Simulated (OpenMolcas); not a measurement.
## Single-point calculation, with input and output: SiH (charge −1) (part 3 of 3)

Continued. System: SiH, charge −1. Method: B2PLYP/def2-TZVPPD, RKS (OpenMolcas 26.06). The geometry is that of the parent species in another charge or spin state. The geometry comes from this level: PBE0-D4/def2-TZVP.

Geometry of the input (Å):
```
Si 0.0000  0.0000  -0.0076
H  -0.0000  -0.0000  1.5241
```

Output, continued
```
        1 SI1    1s        -0.0000   -0.0079   -0.0000   -0.0116    0.0000   -0.0000    0.0585
        2 SI1    1s        -0.0000   -0.0024   -0.0000   -0.0116   -0.0000   -0.0000    0.0519
        3 SI1    1s         0.0000    0.0602    0.0000    0.0784   -0.0000    0.0000   -0.4017
        4 SI1    1s        -0.0000   -0.1239   -0.0000   -0.3753   -0.0000   -0.0000    1.9834
        5 SI1    1s         0.0000    0.0697   -0.0000   -0.0372    0.0000    0.0000   -0.4083
        6 SI1    1s        -0.0000   -1.1374    0.0000   -0.0287   -0.0000   -0.0000    1.1286
        7 SI1    2px        0.0177   -0.0000   -0.0000   -0.0000    0.0024   -0.0042   -0.0000
        8 SI1    2px        0.0069   -0.0000    0.0000    0.0000    0.0011   -0.0014    0.0000
        9 SI1    2px       -0.0135    0.0000   -0.0000    0.0000   -0.0025    0.0017    0.0000
       10 SI1    2px       -0.0820    0.0000    0.0000   -0.0000   -0.0185    0.0347   -0.0000
       11 SI1    2px       -1.1503    0.0000    0.0000    0.0000    0.4692   -0.5422   -0.0000
       12 SI1    2py       -0.0157    0.0000    0.0000   -0.0000    0.0027    0.0037   -0.0000
       13 SI1    2py       -0.0061    0.0000    0.0000    0.0000    0.0013    0.0012    0.0000
       14 SI1    2py        0.0119   -0.0000   -0.0000   -0.0000   -0.0028   -0.0015   -0.0000
       15 SI1    2py        0.0723   -0.0000   -0.0000    0.0000   -0.0210   -0.0306    0.0000
       16 SI1    2py        1.0146    0.0000    0.0000   -0.0000    0.5320    0.4782   -0.0000
       17 SI1    2pz       -0.0000   -0.1048    0.0000    0.0268   -0.0000   -0.0000   -0.0514
       18 SI1    2pz        0.0000   -0.0217    0.0000    0.0047    0.0000   -0.0000   -0.0079
       19 SI1    2pz       -0.0000    0.0050    0.0000    0.0027   -0.0000   -0.0000    0.0066
       20 SI1    2pz        0.0000    0.7022   -0.0000   -0.2320    0.0000    0.0000    0.4681
       21 SI1    2pz       -0.0000   -2.0844    0.0000    0.1584    0.0000    0.0000    0.5091
       22 SI1    3d2-      -0.0000    0.0070    0.0067    0.0516    0.0000    0.0000    0.0117
       23 SI1    3d2-      -0.0000    0.0095    0.0119    0.0878    0.0000    0.0000    0.0401
       24 SI1    3d2-       0.0000    0.1624    0.1478    1.1440    0.0000    0.0000    0.2027
       25 SI1    3d2-      -0.0000   -0.0952   -0.0867   -0.6698   -0.0000   -0.0000   -0.1221
       26 SI1    3d1-      -0.0075    0.0000    0.0000   -0.0000    0.0395    0.0350    0.0000
       27 SI1    3d1-      -0.0469   -0.0000    0.0000   -0.0000    0.0613    0.0545    0.0000
       28 SI1    3d1-      -0.0043   -0.0000    0.0000   -0.0000    0.9573    0.8412    0.0000
       29 SI1    3d1-       0.8445   -0.0000   -0.0000    0.0000   -0.1536   -0.1353    0.0000
       30 SI1    3d0        0.0000   -0.0329    0.0000    0.0012    0.0000   -0.0000    0.0175
       31 SI1    3d0        0.0000   -0.0885    0.0000    0.0145    0.0000    0.0000   -0.0133
       32 SI1    3d0        0.0000   -1.0662    0.0000    0.0842    0.0000    0.0000    0.1517
       33 SI1    3d0       -0.0000   -0.2671    0.0000    0.0711    0.0000    0.0000   -0.2031
       34 SI1    3d1+       0.0085    0.0000    0.0000   -0.0000    0.0349   -0.0397   -0.0000
       35 SI1    3d1+       0.0532   -0.0000    0.0000   -0.0000    0.0540   -0.0618   -0.0000
       36 SI1    3d1+       0.0049    0.0000    0.0000    0.0000    0.8443   -0.9537   -0.0000
       37 SI1    3d1+      -0.9574    0.0000   -0.0000   -0.0000   -0.1355    0.1534    0.0000
       38 SI1    3d2+      -0.0000   -0.0009    0.0532   -0.0065   -0.0000   -0.0000   -0.0015
       39 SI1    3d2+      -0.0000   -0.0012    0.0946   -0.0111   -0.0000   -0.0000   -0.0051
       40 SI1    3d2+      -0.0000   -0.0204    1.1734   -0.1441   -0.0000   -0.0000   -0.0255
       41 SI1    3d2+       0.0000    0.0120   -0.6885    0.0844    0.0000    0.0000    0.0154
       42 SI1    4f3-      -0.0031   -0.0000   -0.0000   -0.0000   -0.0003    0.0001    0.0000
       43 SI1    4f2-      -0.0000    0.0049    0.0007    0.0043    0.0000    0.0000    0.0002
       44 SI1    4f1-      -0.0046    0.0000   -0.0000    0.0000    0.0108    0.0078   -0.0000
       45 SI1    4f0        0.0000   -0.1010    0.0000    0.0273    0.0000    0.0000   -0.0889
       46 SI1    4f1+       0.0052   -0.0000    0.0000   -0.0000    0.0095   -0.0089    0.0000
       47 SI1    4f2+       0.0000   -0.0006    0.0057   -0.0005   -0.0000   -0.0000   -0.0000
       48 SI1    4f3+      -0.0021   -0.0000   -0.0000   -0.0000    0.0004    0.0001    0.0000
       49 H2     1s         0.0000   -0.0723    0.0000    0.0169    0.0000    0.0000   -0.0173
       50 H2     1s        -0.0000    0.0438   -0.0000   -0.1090   -0.0000   -0.0000    0.7964
       51 H2     1s        -0.0000    2.1791    0.0000    0.2870   -0.0000   -0.0000   -2.7289
       52 H2     2px        0.0253   -0.0000   -0.0000   -0.0000    0.0010   -0.0009   -0.0000
       53 H2     2px       -0.0895    0.0000    0.0000    0.0000    0.0213   -0.0311   -0.0000
       54 H2     2px        1.8091   -0.0000   -0.0000    0.0000   -0.6724    0.7635    0.0000
       55 H2     2py       -0.0223    0.0000   -0.0000    0.0000    0.0012    0.0008   -0.0000
       56 H2     2py        0.0789   -0.0000    0.0000   -0.0000    0.0241    0.0274    0.0000
       57 H2     2py       -1.5957    0.0000   -0.0000    0.0000   -0.7623   -0.6734   -0.0000
       58 H2     2pz       -0.0000    0.0241   -0.0000   -0.0036   -0.0000   -0.0000    0.0028
       59 H2     2pz        0.0000   -0.2426    0.0000    0.0673    0.0000    0.0000   -0.2191
       60 H2     2pz        0.0000    0.7687   -0.0000   -0.4147    0.0000    0.0000    1.4813
       61 H2     3d2-       0.0000   -0.0007    0.0001    0.0006    0.0000    0.0000    0.0005
       62 H2     3d1-       0.0021    0.0000    0.0000   -0.0000    0.0054    0.0041    0.0000
       63 H2     3d0       -0.0000    0.0052   -0.0000   -0.0019   -0.0000   -0.0000    0.0105
       64 H2     3d1+      -0.0024    0.0000    0.0000   -0.0000    0.0048   -0.0046   -0.0000
       65 H2     3d2+       0.0000    0.0001    0.0004   -0.0001   -0.0000    0.0000   -0.0001
--

++    Molecular charges:
      ------------------

      Mulliken charges per centre and basis function type
      ---------------------------------------------------

                SI1     H2
      1s       5.7616  0.9897
      2px      3.1036  0.0208
      2pz      3.0842  0.0781
      2py      2.8585  0.0161
      3d2+     0.0000  0.0000
      3d1+     0.0001  0.0002
      3d0      0.0801  0.0003
      3d1-     0.0001  0.0001
      3d2-     0.0002  0.0000
      4f3+     0.0001  0.0000
      4f2+     0.0000  0.0000
      4f1+     0.0000  0.0000
      4f0      0.0058  0.0000
      4f1-     0.0000  0.0000
      4f2-     0.0001  0.0000
      4f3-     0.0002  0.0000
      Total   14.8947  1.1053

      N-E     -0.8947 -0.1053

      Total electronic charge=   16.000000

      Total            charge=   -1.000000
--

++    Molecular properties:
      ---------------------

      Charge (e):
                      =   -1.0000
      Dipole Moment (debye):
      Origin of the operator (angstrom)=    0.0000    0.0000    0.0457
                   X=  1.1826E-16               Y= -3.5140E-15               Z=  2.0464E-03           Total=  2.0464E-03
      Center of Charge (angstrom)
                     X=   -0.00000000               Y=    0.00000000               Z=    0.04525320
      Quadrupole Moment (debye*angstrom):
      Origin of the operator (angstrom)=    0.0000    0.0000    0.0457
                  XX= -2.3541E+01              XY=  6.0109E+00              XZ= -3.7501E-15              YY= -2.2027E+01
                  YZ=  1.6649E-15              ZZ= -2.3430E+01
      In traceless form (debye*angstrom)
                  XX= -8.1243E-01              XY=  9.0164E+00              XZ= -5.6251E-15              YY=  1.4580E+00
                  YZ=  2.4973E-15              ZZ= -6.4557E-01
--

--- Stop Module: scf /rc=_RC_ALL_IS_WELL_ ---
--- Module scf spent 10 seconds ---

--- Start Module: mbpt2 ---

                                               &MBPT2

                       available to each process: 1.9 GB of memory, 1 thread

 ###############################################################################
 ###    WARNING: MP2 implementation intended for RHF references only         ###
 ###############################################################################
MBPT2 WARNING: Reference function according to RunFile:KS-DFT
I'll assume you know what you're doing and continue

WARNING!
Default frozen orbitals as non valence orbitals is overwritten by user input.
Default values:   2

      Cartesian coordinates in angstrom:
      -----------------------------------------------------
      No.  Label        X            Y            Z
      -----------------------------------------------------
       1   SI1        0.00000000   0.00000000  -0.00758000
       2   H2         0.00000000   0.00000000   1.52414000
      -----------------------------------------------------
      Nuclear repulsion energy =    4.83670707

      Contents of RUNFILE file:
      -------------------------

      Symmetry species                           1
                                                 a
      Number of basis functions                 65
      Frozen occupied orbitals                   5
      Active occupied orbitals                   3
      Active external orbitals                  57
      Deleted external orbitals                  0

      Reference numbers of frozen occupied orbitals according to the original input sequence
      symmetry species 1                        1  2  3  4  5

      Energies of the active occupied orbitals

      symmetry species 1                    -0.291918     -0.078260      0.048154

      Energies of the active external orbitals

      symmetry species 1                     0.157992      0.202150      0.262668      0.278207      0.284665
                                             0.285051      0.288571      0.294168      0.392969      0.449191
                                             0.455303      0.457940      0.464714      0.565136      0.602782
                                             0.606225      0.609302      0.624333      0.630960      0.715976
                                             0.873704      1.186400      1.204055      1.281231      1.339882
                                             1.341057      1.343234      1.343752      1.359378      1.363367
                                             1.365334      1.388555      1.517952      1.534202      1.562837
                                             1.632006      1.656429      1.765913      1.949275      3.066669
                                             3.626235      3.626427      3.856004      3.866702      4.056418
                                             4.331950      4.340554      4.752922      4.787083      4.787274
                                             4.895460      4.915334      5.158924      6.486417      6.506797
                                             6.934895     10.867335

      ********************************************************************************************************
      *                                               Results                                                *
      ********************************************************************************************************

 Conventional algorithm used...

       SCF energy                           =     -289.8300259347 a.u.
       Second-order correlation energy      =       -0.1437626222 a.u.

       Total energy                         =     -289.9737885569 a.u.
       Reference weight ( Cref**2 )         =        0.88817

::    Total MBPT2 energy                             -289.9737885569

       Zeroth-order energy (E0)             =     -162.3323750136 a.u.

       Shanks-type energy S1(E)             =     -289.9739508424 a.u.

       Data processing and timing information:

       Section                                              time(sec)
                                                          CPU  Elapsed

      Input data processing                              0.04      0.04
      Transformation of integrals                        0.01      0.03
      MBPT2 calculations (BJAI)                          0.00      0.00
      Total MBPT2 calculations                           0.05      0.07

--- Stop Module: mbpt2 /rc=_RC_ALL_IS_WELL_ ---

.##################.
.# Happy landing! #.
.##################.

    Timing: Wall=11.79 User=9.15 System=2.57
```

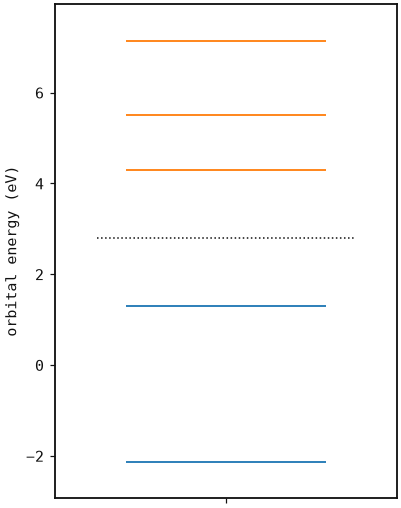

Orbital energies near the frontier; the dotted line parts filled from empty levels, and levels within 0.02 eV of each other stand side by side. Highest filled 1.31 eV, lowest empty 4.30 eV, 2.99 eV apart.

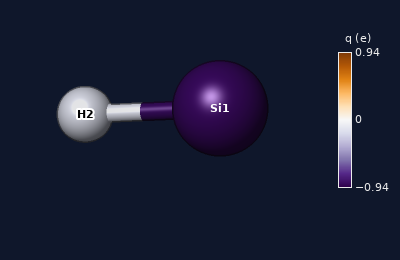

Mulliken charges, as the colour of each atom (ball-and-stick view, seen at a tilt; atoms are numbered from 1 in the order of the input). By element: Si −0.89 and H −0.11 e.

Key numbers

```json
{"quantity": "outcome", "value": "converged"}
{"quantity": "total energy", "value": "−289.868842 hartree"}
{"quantity": "SCF energy", "value": "−289.830026 hartree"}
{"quantity": "correlation energy", "value": "−0.143763 hartree"}
{"quantity": "basis functions", "value": "65"}
{"quantity": "HOMO", "value": "1.31 eV"}
{"quantity": "LUMO", "value": "4.30 eV"}
{"quantity": "hardware", "value": "1 thread of Intel Xeon (Sapphire Rapids), 64 GiB of memory available, shared host"}
{"quantity": "wall time", "value": "12 s"}
{"quantity": "peak memory", "value": "0.4 GiB"}
```

Notes

Also noted for this run: the program prints the second-order term unscaled; the energy takes 0.27 of it.
